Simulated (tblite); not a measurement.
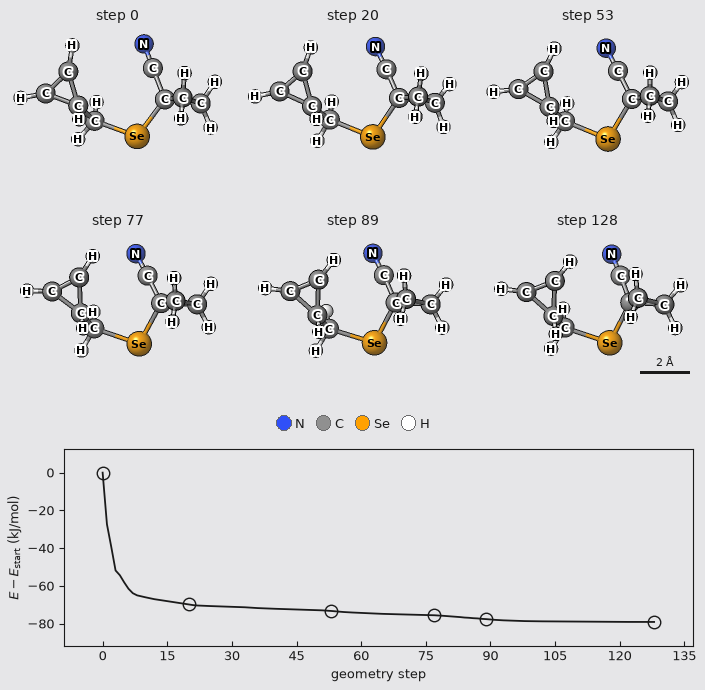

Frames of a relaxation of C8H9NSe, marked on the history of the run. The picture is a ball-and-stick view, seen face on.

All numbers below come from GFN2-xTB geometry optimisation, gas phase in tblite 0.8.0. 

**Describe the path.**

The largest move after the best rigid fit is that of an H atom, 1.31 Å. By element the largest moves are H 1.31 Å, C 0.77 Å, N 0.72 Å, Se 0.59 Å. Among the contacts that change: C–C 1.482 → 1.414 Å, C–C 1.354 → 1.299 Å, C–H 1.138 → 1.089 Å, C–Se 1.928 → 1.976 Å. Bond angles that change, for instance: Se–C–H 114.1° → 103.9°, C–Se–C 107.4° → 98.2°, C–C–H 153.8° → 145.1°. Among other motions, torsion angles change about C–Se by about 30°, C–C by about 25°. After 128 geometry steps the energy has fallen by 79.1 kJ/mol. From step 0 to 20: an H atom moves most (0.20 Å), energy −69.8 kJ/mol. From step 20 to 53: an H atom moves most (0.36 Å), energy −3.45 kJ/mol. From step 53 to 77: an H atom moves most (0.38 Å), energy −2.28 kJ/mol. From step 77 to 89: an H atom moves most (0.33 Å), energy −2.04 kJ/mol. From step 89 to 128: the N atom moves most (0.29 Å), energy −1.50 kJ/mol.

The GFN2-xTB geometry optimisation behind this (19 atoms in its input) took 2 s (wall time) on one thread of Intel Xeon at 2.7 GHz, with a peak memory of 0.18 GiB. The host was shared, so the time is rough.
